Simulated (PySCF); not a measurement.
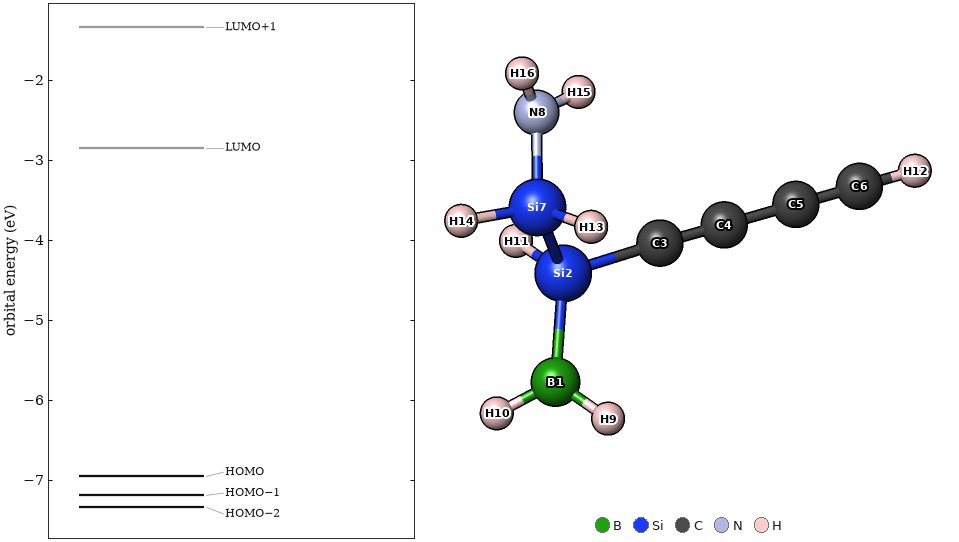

C₄H₈BNSi₂, SMILES B[Si@H](C#CC#C)[SiH2]N. Kohn-Sham orbital energies near the frontier, B3LYP/def2-SVPD with PySCF, at a GFN2-xTB geometry (no frequency check), isolated molecule; empty levels in grey, levels within 0.03 eV side by side.

> Where do the frontier orbitals lie?

HOMO at −6.96 eV, LUMO at −2.85 eV, 4.11 eV apart.

> On which atoms do HOMO and LUMO mostly sit?

HOMO: C3 16 %, N8 15 %, C4 14 %. LUMO: B1 52 %, Si2 18 %, H10/H9 9 % each (Löwdin shares).

> List the levels with the atoms that carry most of them (a dash for levels above zero or within 0.03 eV of another, where shares mean little).

| orbital | energy (eV) | Löwdin shares |
| --- | --- | --- |
| LUMO+1 | −1.34 | C3 20 %, C6 19 %, C4 16 % |
| LUMO | −2.85 | B1 52 %, Si2 18 %, H10/H9 9 % each |
| HOMO | −6.96 | C3 16 %, N8 15 %, C4 14 % |
| HOMO−1 | −7.20 | C3 26 %, C6 24 %, C4 21 % |
| HOMO−2 | −7.34 | N8 46 %, Si7 11 %, C3 7 % |

Note: the tight-binding geometry is rougher than a DFT one and adds to the error; one conformer of a flexible molecule.

Time and hardware: the TDDFT B3LYP/def2-SVPD run behind this (16 atoms in its input) needed 83 s (wall time) on one thread of Arm Neoverse N1, with a peak memory of 0.9 GiB. The host was shared with other jobs, which can slow a run.
